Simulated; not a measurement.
# Electron bands of puckered PAs monolayer in an electric field

Puckered PAs monolayer, a = 4.387 Å and b = 3.521 Å in the plane. Computed with PBE (a plane-wave cutoff of 420 eV and 10 × 12 × 1 k-points). The field stands at right angles to the layer. Each panel has its zero at its own valence-band top.

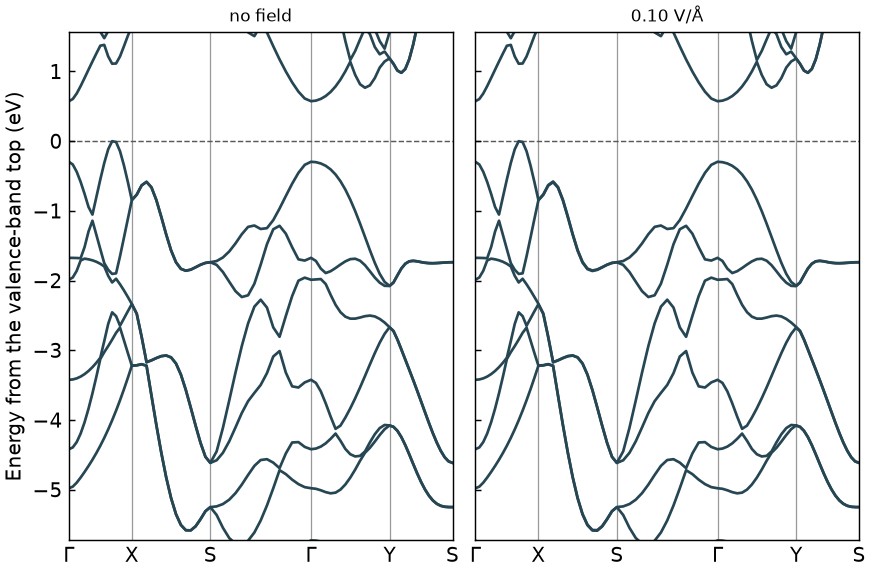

| field | gap on the path (eV) | smallest vertical gap (eV) | valence top | conduction bottom |
| --- | --- | --- | --- | --- |
| no field | 0.57 | 0.87 | between X and Γ (about 31 % of the way from X) | Γ |
| 0.10 V/Å | 0.57 | 0.87 | between X and Γ (about 31 % of the way from X) | Γ |

The gap on this path changes by less than 0.01 eV. Gaps from PBE tend to fall short of measured ones, often by a third or more. Spin–orbit coupling isn't included.

Run times and hardware (PBE-D3(BJ), AsP, 4 atoms, k-mesh 10×12×1, cutoff 420 eV), all on 2 threads of Arm Neoverse V2, shared host:

| run | wall time |
| --- | --- |
| SCF, bands and DOS | 24 s |
| SCF and bands | 25 s |
